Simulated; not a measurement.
# Run report: C2H11BSi, molecular dynamics (part 1 of 5)

- system: C2H11BSi
- method: RKS B3LYP/def2-SVP

It belongs to a series of runs on one base structure; here: dynamics from the highest image of the converged band. Figures and captions count atoms from 1; the log counts them from 0 in places.

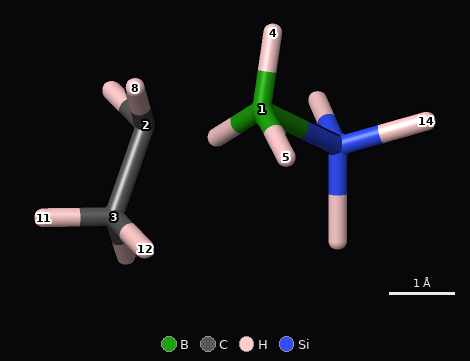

Figure 1. The structure as given in the input (stick view, seen at a tilt; atoms are numbered from 1 in the order of the input). Bond lengths as drawn: B–H 1.21 to 1.24 Å, B–Si 2.09 Å, C–C 1.52 Å, C–H 1.10 Å and H–Si 1.49 to 1.50 Å.

**Input**
```yaml
crystal:
  periodic: [false, false, false]
  atoms:
    - { symbol: B, position_ang: [0.325658, 0.426128, 0.912089] }
    - { symbol: C, position_ang: [0.52068, -1.183569, 0.072729] }
    - { symbol: C, position_ang: [0.855175, -1.141259, -1.414206] }
    - { symbol: H, position_ang: [0.243619, 0.177666, 2.089457] }
    - { symbol: H, position_ang: [1.20734, 1.10786, 0.452077] }
    - { symbol: H, position_ang: [-0.482874, -0.136389, 0.155475] }
    - { symbol: Si, position_ang: [-1.349526, 1.626921, 0.575113] }
    - { symbol: H, position_ang: [1.390121, -1.474091, 0.675471] }
    - { symbol: H, position_ang: [-0.268805, -1.920528, 0.2937] }
    - { symbol: H, position_ang: [-0.002645, -0.812571, -2.024291] }
    - { symbol: H, position_ang: [1.150546, -2.139712, -1.775365] }
    - { symbol: H, position_ang: [1.686096, -0.448337, -1.61476] }
    - { symbol: H, position_ang: [-1.508126, 2.115148, -0.829665] }
    - { symbol: H, position_ang: [-1.121647, 2.808479, 1.458274] }
    - { symbol: H, position_ang: [-2.645713, 0.994454, 0.9739] }
basis:
  gaussian: { orbitals: def2-SVP }
hamiltonian:
  xc: b3lyp
md:
  timestep: 0.5
  n_steps: 200
  ensemble: nve
  temperature: 100.0
  initial_velocities: maxwell_boltzmann
  seed: 9361
```

Hardware: 2 threads of Intel Xeon (Granite Rapids), 16 GiB of memory available, shared host.

Run as:
```bash
dft run input.yaml --threads 2 --pin off --max-ram 3072MiB --backend cpu --events-out ev --progress --plain --runs-dir out
```

**What the program printed**
```
Engine: dft, x86_64-unknown-linux-gnu
Functional definition: B3LYP
  parameter a0 = 0.2
  parameter ax = 0.72
  parameter ac = 0.81
  exchange = (1 - a0 - ax)*slater_x + ax*b88_x + a0*exact_x
  correlation = (1 - ac)*vwn_rpa_c + ac*lyp_c
1276 factors; integrals over basis functions are off by at most 3.4e-4 eV
mean field evaluation 1: about -10795.2500 eV, gradient 4.8e1 eV
mean field evaluation 2: about -10791.3049 eV, gradient 6.1e1 eV
mean field evaluation 4: about -10801.7967 eV, gradient 3.0e0 eV
mean field evaluation 8: about -10801.8362 eV, gradient 9.3e-2 eV
mean field -10801.83626617 eV, -396.9601610341 hartree, gradient 5.0e-5 eV, S^2 0.000000; 0 other end points of the search recorded, 0 dependent functions left out
the calculation of the forces begins
reference -10801.83654585 eV, -396.9601713123 hartree; 21, 21 occupied and 94, 94 virtual orbitals, 1276 factors
md step     0: t =     0.00 fs  T =   100.0 K  F+E_penalty+E_count = -10801.83626617 eV  E_kin = 0.168038 eV  conserved = -10801.66822817 eV  (24 SCF iters)
these checks for a lower state are left out or cut short: starts, cluster_reference, orbital_swaps, neighbouring_geometries, increment
1276 factors; integrals over basis functions are off by at most 3.5e-4 eV
mean field evaluation 16: about -10801.8127 eV, gradient 7.2e-1 eV
mean field -10801.82976564 eV, -396.9599221440 hartree, gradient 8.5e-5 eV, S^2 0.000000; 0 other end points of the search recorded, 0 dependent functions left out
the calculation of the forces begins
reference -10801.83004530 eV, -396.9599324213 hartree; 21, 21 occupied and 94, 94 virtual orbitals, 1276 factors
md step     1: t =     0.50 fs  T =    96.2 K  F+E_penalty+E_count = -10801.82976564 eV  E_kin = 0.161630 eV  conserved = -10801.66813564 eV  (25 SCF iters)
[... from here on the SCF iterations and repeated set-up lines of each step are left out, up to the last step ...]
md step     2: t =     1.00 fs  T =    85.8 K  F+E_penalty+E_count = -10801.81201515 eV  E_kin = 0.144190 eV  conserved = -10801.66782532 eV  (25 SCF iters)
md step     3: t =     1.50 fs  T =    71.8 K  F+E_penalty+E_count = -10801.78797214 eV  E_kin = 0.120585 eV  conserved = -10801.66738679 eV  (22 SCF iters)
md step     4: t =     2.00 fs  T =    58.1 K  F+E_penalty+E_count = -10801.76454404 eV  E_kin = 0.097573 eV  conserved = -10801.66697080 eV  (22 SCF iters)
md step     5: t =     2.50 fs  T =    48.5 K  F+E_penalty+E_count = -10801.74823062 eV  E_kin = 0.081497 eV  conserved = -10801.66673371 eV  (22 SCF iters)
md step     6: t =     3.00 fs  T =    45.2 K  F+E_penalty+E_count = -10801.74273660 eV  E_kin = 0.075979 eV  conserved = -10801.66675759 eV  (21 SCF iters)
md step     7: t =     3.50 fs  T =    48.0 K  F+E_penalty+E_count = -10801.74771854 eV  E_kin = 0.080710 eV  conserved = -10801.66700862 eV  (22 SCF iters)
md step     8: t =     4.00 fs  T =    54.7 K  F+E_penalty+E_count = -10801.75927865 eV  E_kin = 0.091914 eV  conserved = -10801.66736492 eV  (23 SCF iters)
md step     9: t =     4.50 fs  T =    62.0 K  F+E_penalty+E_count = -10801.77180747 eV  E_kin = 0.104119 eV  conserved = -10801.66768811 eV  (22 SCF iters)
md step    10: t =     5.00 fs  T =    66.8 K  F+E_penalty+E_count = -10801.78012845 eV  E_kin = 0.112246 eV  conserved = -10801.66788237 eV  (26 SCF iters)
md step    11: t =     5.50 fs  T =    67.3 K  F+E_penalty+E_count = -10801.78104119 eV  E_kin = 0.113129 eV  conserved = -10801.66791221 eV  (26 SCF iters)
md step    12: t =     6.00 fs  T =    63.2 K  F+E_penalty+E_count = -10801.77394484 eV  E_kin = 0.106154 eV  conserved = -10801.66779044 eV  (26 SCF iters)
md step    13: t =     6.50 fs  T =    55.4 K  F+E_penalty+E_count = -10801.76067567 eV  E_kin = 0.093115 eV  conserved = -10801.66756100 eV  (22 SCF iters)
md step    14: t =     7.00 fs  T =    46.1 K  F+E_penalty+E_count = -10801.74481220 eV  E_kin = 0.077523 eV  conserved = -10801.66728875 eV  (22 SCF iters)
md step    15: t =     7.50 fs  T =    37.8 K  F+E_penalty+E_count = -10801.73064145 eV  E_kin = 0.063595 eV  conserved = -10801.66704677 eV  (22 SCF iters)
md step    16: t =     8.00 fs  T =    32.8 K  F+E_penalty+E_count = -10801.72197994 eV  E_kin = 0.055077 eV  conserved = -10801.66690273 eV  (22 SCF iters)
md step    17: t =     8.50 fs  T =    32.3 K  F+E_penalty+E_count = -10801.72109685 eV  E_kin = 0.054197 eV  conserved = -10801.66690000 eV  (22 SCF iters)
md step    18: t =     9.00 fs  T =    36.3 K  F+E_penalty+E_count = -10801.72803909 eV  E_kin = 0.060997 eV  conserved = -10801.66704206 eV  (23 SCF iters)
md step    19: t =     9.50 fs  T =    43.6 K  F+E_penalty+E_count = -10801.74058410 eV  E_kin = 0.073293 eV  conserved = -10801.66729121 eV  (22 SCF iters)
md step    20: t =    10.00 fs  T =    51.9 K  F+E_penalty+E_count = -10801.75485195 eV  E_kin = 0.087275 eV  conserved = -10801.66757688 eV  (26 SCF iters)
md step    21: t =    10.50 fs  T =    58.7 K  F+E_penalty+E_count = -10801.76642778 eV  E_kin = 0.098615 eV  conserved = -10801.66781268 eV  (23 SCF iters)
md step    22: t =    11.00 fs  T =    61.8 K  F+E_penalty+E_count = -10801.77172265 eV  E_kin = 0.103804 eV  conserved = -10801.66791835 eV  (25 SCF iters)
md step    23: t =    11.50 fs  T =    60.3 K  F+E_penalty+E_count = -10801.76922513 eV  E_kin = 0.101380 eV  conserved = -10801.66784477 eV  (25 SCF iters)
md step    24: t =    12.00 fs  T =    55.1 K  F+E_penalty+E_count = -10801.76022683 eV  E_kin = 0.092624 eV  conserved = -10801.66760306 eV  (24 SCF iters)
md step    25: t =    12.50 fs  T =    48.4 K  F+E_penalty+E_count = -10801.74858896 eV  E_kin = 0.081309 eV  conserved = -10801.66728000 eV  (23 SCF iters)
md step    26: t =    13.00 fs  T =    43.1 K  F+E_penalty+E_count = -10801.73936073 eV  E_kin = 0.072347 eV  conserved = -10801.66701395 eV  (22 SCF iters)
md step    27: t =    13.50 fs  T =    41.5 K  F+E_penalty+E_count = -10801.73664808 eV  E_kin = 0.069719 eV  conserved = -10801.66692934 eV  (22 SCF iters)
md step    28: t =    14.00 fs  T =    44.4 K  F+E_penalty+E_count = -10801.74173875 eV  E_kin = 0.074675 eV  conserved = -10801.66706377 eV  (22 SCF iters)
md step    29: t =    14.50 fs  T =    50.7 K  F+E_penalty+E_count = -10801.75253898 eV  E_kin = 0.085192 eV  conserved = -10801.66734667 eV  (22 SCF iters)
md step    30: t =    15.00 fs  T =    57.7 K  F+E_penalty+E_count = -10801.76462289 eV  E_kin = 0.096975 eV  conserved = -10801.66764815 eV  (22 SCF iters)
md step    31: t =    15.50 fs  T =    62.7 K  F+E_penalty+E_count = -10801.77320921 eV  E_kin = 0.105359 eV  conserved = -10801.66785054 eV  (25 SCF iters)
md step    32: t =    16.00 fs  T =    63.7 K  F+E_penalty+E_count = -10801.77499998 eV  E_kin = 0.107107 eV  conserved = -10801.66789327 eV  (25 SCF iters)
md step    33: t =    16.50 fs  T =    60.3 K  F+E_penalty+E_count = -10801.76917437 eV  E_kin = 0.101396 eV  conserved = -10801.66777847 eV  (25 SCF iters)
md step    34: t =    17.00 fs  T =    53.5 K  F+E_penalty+E_count = -10801.75741907 eV  E_kin = 0.089869 eV  conserved = -10801.66755035 eV  (25 SCF iters)
md step    35: t =    17.50 fs  T =    45.2 K  F+E_penalty+E_count = -10801.74324724 eV  E_kin = 0.075969 eV  conserved = -10801.66727840 eV  (22 SCF iters)
md step    36: t =    18.00 fs  T =    38.0 K  F+E_penalty+E_count = -10801.73090288 eV  E_kin = 0.063863 eV  conserved = -10801.66703948 eV  (22 SCF iters)
md step    37: t =    18.50 fs  T =    34.1 K  F+E_penalty+E_count = -10801.72413803 eV  E_kin = 0.057238 eV  conserved = -10801.66690011 eV  (22 SCF iters)
md step    38: t =    19.00 fs  T =    34.7 K  F+E_penalty+E_count = -10801.72515625 eV  E_kin = 0.058259 eV  conserved = -10801.66689767 eV  (21 SCF iters)
md step    39: t =    19.50 fs  T =    39.9 K  F+E_penalty+E_count = -10801.73401904 eV  E_kin = 0.066991 eV  conserved = -10801.66702825 eV  (22 SCF iters)
md step    40: t =    20.00 fs  T =    48.5 K  F+E_penalty+E_count = -10801.74870164 eV  E_kin = 0.081453 eV  conserved = -10801.66724888 eV  (23 SCF iters)
md step    41: t =    20.50 fs  T =    58.5 K  F+E_penalty+E_count = -10801.76576466 eV  E_kin = 0.098272 eV  conserved = -10801.66749314 eV  (24 SCF iters)
md step    42: t =    21.00 fs  T =    67.7 K  F+E_penalty+E_count = -10801.78140621 eV  E_kin = 0.113716 eV  conserved = -10801.66769037 eV  (26 SCF iters)
md step    43: t =    21.50 fs  T =    74.3 K  F+E_penalty+E_count = -10801.79259238 eV  E_kin = 0.124812 eV  conserved = -10801.66778009 eV  (26 SCF iters)
md step    44: t =    22.00 fs  T =    77.5 K  F+E_penalty+E_count = -10801.79801776 eV  E_kin = 0.130293 eV  conserved = -10801.66772508 eV  (28 SCF iters)
md step    45: t =    22.50 fs  T =    78.1 K  F+E_penalty+E_count = -10801.79868485 eV  E_kin = 0.131161 eV  conserved = -10801.66752372 eV  (28 SCF iters)
md step    46: t =    23.00 fs  T =    77.8 K  F+E_penalty+E_count = -10801.79787943 eV  E_kin = 0.130652 eV  conserved = -10801.66722724 eV  (28 SCF iters)
md step    47: t =    23.50 fs  T =    79.4 K  F+E_penalty+E_count = -10801.80031959 eV  E_kin = 0.133380 eV  conserved = -10801.66693982 eV  (28 SCF iters)
md step    48: t =    24.00 fs  T =    85.5 K  F+E_penalty+E_count = -10801.81052059 eV  E_kin = 0.143737 eV  conserved = -10801.66678331 eV  (27 SCF iters)
md step    49: t =    24.50 fs  T =    97.7 K  F+E_penalty+E_count = -10801.83093555 eV  E_kin = 0.164101 eV  conserved = -10801.66683447 eV  (27 SCF iters)
md step    50: t =    25.00 fs  T =   115.3 K  F+E_penalty+E_count = -10801.86081468 eV  E_kin = 0.193741 eV  conserved = -10801.66707340 eV  (25 SCF iters)
md step    51: t =    25.50 fs  T =   136.3 K  F+E_penalty+E_count = -10801.89649656 eV  E_kin = 0.229099 eV  conserved = -10801.66739733 eV  (25 SCF iters)
md step    52: t =    26.00 fs  T =   157.9 K  F+E_penalty+E_count = -10801.93297611 eV  E_kin = 0.265297 eV  conserved = -10801.66767901 eV  (24 SCF iters)
md step    53: t =    26.50 fs  T =   177.4 K  F+E_penalty+E_count = -10801.96586767 eV  E_kin = 0.298037 eV  conserved = -10801.66783062 eV  (25 SCF iters)
md step    54: t =    27.00 fs  T =   193.4 K  F+E_penalty+E_count = -10801.99280602 eV  E_kin = 0.324975 eV  conserved = -10801.66783135 eV  (24 SCF iters)
md step    55: t =    27.50 fs  T =   206.0 K  F+E_penalty+E_count = -10802.01383916 eV  E_kin = 0.346121 eV  conserved = -10801.66771802 eV  (25 SCF iters)
md step    56: t =    28.00 fs  T =   216.2 K  F+E_penalty+E_count = -10802.03090879 eV  E_kin = 0.363349 eV  conserved = -10801.66756010 eV  (25 SCF iters)
md step    57: t =    28.50 fs  T =   225.7 K  F+E_penalty+E_count = -10802.04677680 eV  E_kin = 0.379339 eV  conserved = -10801.66743821 eV  (25 SCF iters)
md step    58: t =    29.00 fs  T =   235.9 K  F+E_penalty+E_count = -10802.06377692 eV  E_kin = 0.396359 eV  conserved = -10801.66741781 eV  (25 SCF iters)
md step    59: t =    29.50 fs  T =   247.1 K  F+E_penalty+E_count = -10802.08277399 eV  E_kin = 0.415244 eV  conserved = -10801.66752974 eV  (27 SCF iters)
md step    60: t =    30.00 fs  T =   258.8 K  F+E_penalty+E_count = -10802.10266314 eV  E_kin = 0.434908 eV  conserved = -10801.66775518 eV  (27 SCF iters)
md step    61: t =    30.50 fs  T =   269.3 K  F+E_penalty+E_count = -10802.12063251 eV  E_kin = 0.452605 eV  conserved = -10801.66802741 eV  (27 SCF iters)
md step    62: t =    31.00 fs  T =   276.7 K  F+E_penalty+E_count = -10802.13315949 eV  E_kin = 0.464908 eV  conserved = -10801.66825146 eV  (27 SCF iters)
md step    63: t =    31.50 fs  T =   279.2 K  F+E_penalty+E_count = -10802.13742985 eV  E_kin = 0.469090 eV  conserved = -10801.66833973 eV  (25 SCF iters)
md step    64: t =    32.00 fs  T =   276.4 K  F+E_penalty+E_count = -10802.13266519 eV  E_kin = 0.464422 eV  conserved = -10801.66824324 eV  (27 SCF iters)
md step    65: t =    32.50 fs  T =   269.5 K  F+E_penalty+E_count = -10802.12086218 eV  E_kin = 0.452889 eV  conserved = -10801.66797268 eV  (27 SCF iters)
md step    66: t =    33.00 fs  T =   261.3 K  F+E_penalty+E_count = -10802.10662797 eV  E_kin = 0.439031 eV  conserved = -10801.66759708 eV  (27 SCF iters)
md step    67: t =    33.50 fs  T =   255.2 K  F+E_penalty+E_count = -10802.09610472 eV  E_kin = 0.428876 eV  conserved = -10801.66722880 eV  (27 SCF iters)
md step    68: t =    34.00 fs  T =   254.9 K  F+E_penalty+E_count = -10802.09523933 eV  E_kin = 0.428249 eV  conserved = -10801.66699083 eV  (27 SCF iters)
md step    69: t =    34.50 fs  T =   262.4 K  F+E_penalty+E_count = -10802.10786062 eV  E_kin = 0.440876 eV  conserved = -10801.66698483 eV  (27 SCF iters)
md step    70: t =    35.00 fs  T =   277.8 K  F+E_penalty+E_count = -10802.13409675 eV  E_kin = 0.466843 eV  conserved = -10801.66725328 eV  (27 SCF iters)
md step    71: t =    35.50 fs  T =   298.7 K  F+E_penalty+E_count = -10802.16971803 eV  E_kin = 0.501968 eV  conserved = -10801.66775037 eV  (27 SCF iters)
md step    72: t =    36.00 fs  T =   320.5 K  F+E_penalty+E_count = -10802.20685206 eV  E_kin = 0.538510 eV  conserved = -10801.66834231 eV  (27 SCF iters)
md step    73: t =    36.50 fs  T =   337.5 K  F+E_penalty+E_count = -10802.23605025 eV  E_kin = 0.567196 eV  conserved = -10801.66885449 eV  (27 SCF iters)
md step    74: t =    37.00 fs  T =   345.1 K  F+E_penalty+E_count = -10802.24900923 eV  E_kin = 0.579870 eV  conserved = -10801.66913893 eV  (27 SCF iters)
md step    75: t =    37.50 fs  T =   340.3 K  F+E_penalty+E_count = -10802.24090897 eV  E_kin = 0.571784 eV  conserved = -10801.66912517 eV  (27 SCF iters)
md step    76: t =    38.00 fs  T =   323.0 K  F+E_penalty+E_count = -10802.21158447 eV  E_kin = 0.542754 eV  conserved = -10801.66883052 eV  (27 SCF iters)
md step    77: t =    38.50 fs  T =   295.8 K  F+E_penalty+E_count = -10802.16535021 eV  E_kin = 0.497015 eV  conserved = -10801.66833494 eV  (27 SCF iters)
md step    78: t =    39.00 fs  T =   263.1 K  F+E_penalty+E_count = -10802.10978772 eV  E_kin = 0.442035 eV  conserved = -10801.66775247 eV  (27 SCF iters)
md step    79: t =    39.50 fs  T =   230.2 K  F+E_penalty+E_count = -10802.05395775 eV  E_kin = 0.386755 eV  conserved = -10801.66720278 eV  (27 SCF iters)
md step    80: t =    40.00 fs  T =   202.2 K  F+E_penalty+E_count = -10802.00649715 eV  E_kin = 0.339712 eV  conserved = -10801.66678501 eV  (27 SCF iters)
md step    81: t =    40.50 fs  T =   183.0 K  F+E_penalty+E_count = -10801.97401231 eV  E_kin = 0.307452 eV  conserved = -10801.66655984 eV  (27 SCF iters)
md step    82: t =    41.00 fs  T =   174.7 K  F+E_penalty+E_count = -10801.96008322 eV  E_kin = 0.293543 eV  conserved = -10801.66654046 eV  (25 SCF iters)
md step    83: t =    41.50 fs  T =   177.5 K  F+E_penalty+E_count = -10801.96502448 eV  E_kin = 0.298326 eV  conserved = -10801.66669823 eV  (22 SCF iters)
md step    84: t =    42.00 fs  T =   190.0 K  F+E_penalty+E_count = -10801.98632296 eV  E_kin = 0.319345 eV  conserved = -10801.66697748 eV  (27 SCF iters)
md step    85: t =    42.50 fs  T =   209.6 K  F+E_penalty+E_count = -10802.01952230 eV  E_kin = 0.352211 eV  conserved = -10801.66731150 eV  (27 SCF iters)
md step    86: t =    43.00 fs  T =   233.1 K  F+E_penalty+E_count = -10802.05931094 eV  E_kin = 0.391681 eV  conserved = -10801.66763035 eV  (27 SCF iters)
md step    87: t =    43.50 fs  T =   257.6 K  F+E_penalty+E_count = -10802.10065311 eV  E_kin = 0.432783 eV  conserved = -10801.66787027 eV  (27 SCF iters)
md step    88: t =    44.00 fs  T =   280.8 K  F+E_penalty+E_count = -10802.13981390 eV  E_kin = 0.471829 eV  conserved = -10801.66798464 eV  (27 SCF iters)
md step    89: t =    44.50 fs  T =   301.8 K  F+E_penalty+E_count = -10802.17506254 eV  E_kin = 0.507095 eV  conserved = -10801.66796714 eV  (27 SCF iters)
md step    90: t =    45.00 fs  T =   320.7 K  F+E_penalty+E_count = -10802.20672100 eV  E_kin = 0.538851 eV  conserved = -10801.66786988 eV  (27 SCF iters)
md step    91: t =    45.50 fs  T =   338.3 K  F+E_penalty+E_count = -10802.23631824 eV  E_kin = 0.568524 eV  conserved = -10801.66779447 eV  (27 SCF iters)
md step    92: t =    46.00 fs  T =   355.4 K  F+E_penalty+E_count = -10802.26503048 eV  E_kin = 0.597189 eV  conserved = -10801.66784154 eV  (27 SCF iters)
md step    93: t =    46.50 fs  T =   371.4 K  F+E_penalty+E_count = -10802.29217141 eV  E_kin = 0.624126 eV  conserved = -10801.66804549 eV  (27 SCF iters)
md step    94: t =    47.00 fs  T =   384.7 K  F+E_penalty+E_count = -10802.31470252 eV  E_kin = 0.646362 eV  conserved = -10801.66834016 eV  (27 SCF iters)
md step    95: t =    47.50 fs  T =   392.6 K  F+E_penalty+E_count = -10802.32823348 eV  E_kin = 0.659642 eV  conserved = -10801.66859185 eV  (27 SCF iters)
md step    96: t =    48.00 fs  T =   393.0 K  F+E_penalty+E_count = -10802.32904572 eV  E_kin = 0.660378 eV  conserved = -10801.66866770 eV  (27 SCF iters)
md step    97: t =    48.50 fs  T =   385.4 K  F+E_penalty+E_count = -10802.31609939 eV  E_kin = 0.647597 eV  conserved = -10801.66850205 eV  (27 SCF iters)
md step    98: t =    49.00 fs  T =   371.3 K  F+E_penalty+E_count = -10802.29205575 eV  E_kin = 0.623937 eV  conserved = -10801.66811846 eV  (27 SCF iters)
md step    99: t =    49.50 fs  T =   354.3 K  F+E_penalty+E_count = -10802.26291032 eV  E_kin = 0.595288 eV  conserved = -10801.66762244 eV  (27 SCF iters)
md step   100: t =    50.00 fs  T =   338.7 K  F+E_penalty+E_count = -10802.23636923 eV  E_kin = 0.569205 eV  conserved = -10801.66716429 eV  (27 SCF iters)
md step   101: t =    50.50 fs  T =   328.9 K  F+E_penalty+E_count = -10802.21953688 eV  E_kin = 0.552651 eV  conserved = -10801.66688636 eV  (25 SCF iters)
md step   102: t =    51.00 fs  T =   327.2 K  F+E_penalty+E_count = -10802.21672900 eV  E_kin = 0.549859 eV  conserved = -10801.66686993 eV  (27 SCF iters)
md step   103: t =    51.50 fs  T =   333.9 K  F+E_penalty+E_count = -10802.22821080 eV  E_kin = 0.561104 eV  conserved = -10801.66710656 eV  (27 SCF iters)
md step   104: t =    52.00 fs  T =   346.8 K  F+E_penalty+E_count = -10802.25029094 eV  E_kin = 0.582780 eV  conserved = -10801.66751109 eV  (27 SCF iters)
md step   105: t =    52.50 fs  T =   362.2 K  F+E_penalty+E_count = -10802.27660652 eV  E_kin = 0.608645 eV  conserved = -10801.66796133 eV  (25 SCF iters)
md step   106: t =    53.00 fs  T =   375.9 K  F+E_penalty+E_count = -10802.29998948 eV  E_kin = 0.631644 eV  conserved = -10801.66834597 eV  (24 SCF iters)
md step   107: t =    53.50 fs  T =   384.2 K  F+E_penalty+E_count = -10802.31421878 eV  E_kin = 0.645629 eV  conserved = -10801.66859022 eV  (24 SCF iters)
md step   108: t =    54.00 fs  T =   384.8 K  F+E_penalty+E_count = -10802.31524536 eV  E_kin = 0.646588 eV  conserved = -10801.66865745 eV  (25 SCF iters)
md step   109: t =    54.50 fs  T =   376.9 K  F+E_penalty+E_count = -10802.30181942 eV  E_kin = 0.633278 eV  conserved = -10801.66854182 eV  (24 SCF iters)
md step   110: t =    55.00 fs  T =   361.4 K  F+E_penalty+E_count = -10802.27561306 eV  E_kin = 0.607348 eV  conserved = -10801.66826499 eV  (27 SCF iters)
md step   111: t =    55.50 fs  T =   341.0 K  F+E_penalty+E_count = -10802.24087755 eV  E_kin = 0.572997 eV  conserved = -10801.66788046 eV  (27 SCF iters)
```

Time and hardware: the B3LYP/def2-SVP dynamics run behind this (15 atoms in its input) took 5.3 min (wall time) on 2 threads of Intel Xeon 6975P-C (Granite Rapids). The machine was shared, and the program was a development build.
